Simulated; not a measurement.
## Electronic structure of CH$_{2}$ClSiSn (charge −1) in real space

```xyz
6

C     0.6261    1.2743    0.2729
Cl   -1.5902    3.2037   -0.7366
Si   -0.8050    0.8353   -0.9423
Sn   -1.2377    1.5634    1.6459
H     1.1733    0.3689    0.6190
H     1.3108    2.1305    0.1370
```

Geometry: BLYP-D3(BJ)/def2-SVPD; core potentials replace the inner electrons of Sn.

All numbers below come from an electronic-structure code, isolated molecule in a Gaussian basis; Kohn-Sham density functional theory, functional PBE0.

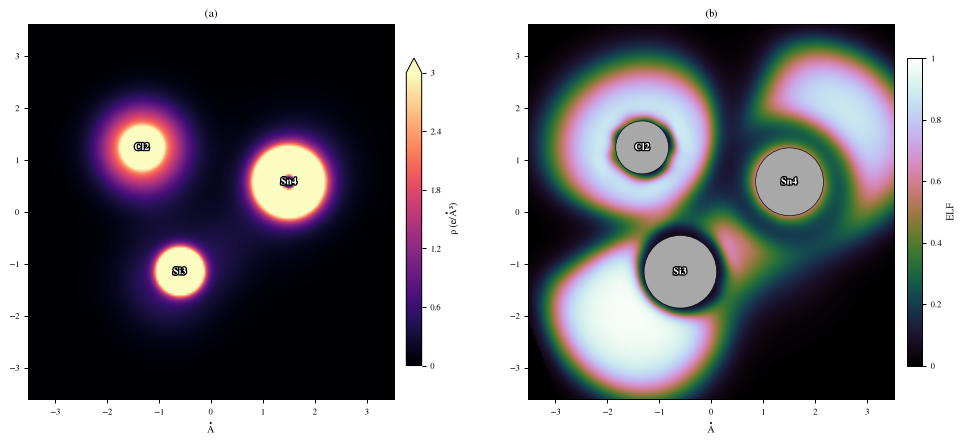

Figure 1. (a) electron density; (b) electron localisation function on the plane of atoms Cl2, Sn4 and Si3. Grey discs cover the atomic cores in the ELF map.

**Read the bonding off the picture.**

The section cuts through Cl, Si and Sn sites.
Si–Sn (2.72 Å): ρ at the midpoint is about 0.32 e/Å³; the ELF peaks at about 0.60 in the valence shell of Si, 1.1 Å from its nucleus, and is about 0.45 at the midpoint.
Sn–Cl (2.91 Å): ρ at the midpoint is about 0.19 e/Å³; the ELF peaks at about 0.85 in the valence shell of Cl, 0.8 Å from its nucleus, and drops to about 0.10 between the two atoms.
The ELF also peaks beside Si3 and Cl2, away from the bonds: lone-pair regions.

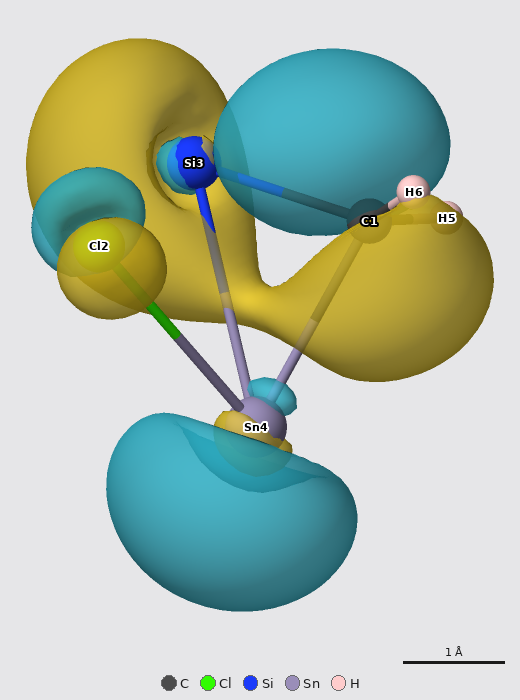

Figure 2. The HOMO−1 at ±0.1 Å⁻³ᐟ² (yellow and cyan are the two phases), seen at a tilt.

**Where does this orbital lie, and at what energy?**

By Hirshfeld shares it lies mainly on Si3 (about 35 %), C1 (about 30 %) and Sn4 (about 25 %). Its energy is −1.62 eV.

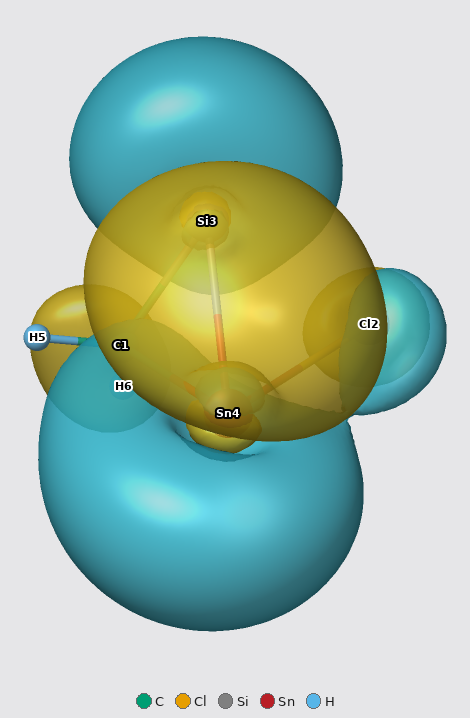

Figure 3. The HOMO at ±0.05 Å⁻³ᐟ² (yellow and cyan are the two phases), seen at an oblique angle.

**Describe this orbital and give its energy.**

By Hirshfeld shares it lies mainly on Sn4 (about 55 %), Si3 (about 35 %) and C1 (about 5 %). Its energy is −0.25 eV.

The run behind this (6 atoms in its input) needed 6.6 s (wall time) on 2 threads of Arm Neoverse V2. Launch command: `dft run input.yaml --threads 2 --pin off --max-ram 4350MiB --events-out events.jsonl --progress --plain --runs-dir runs`. The host was shared, and the program was a development build.
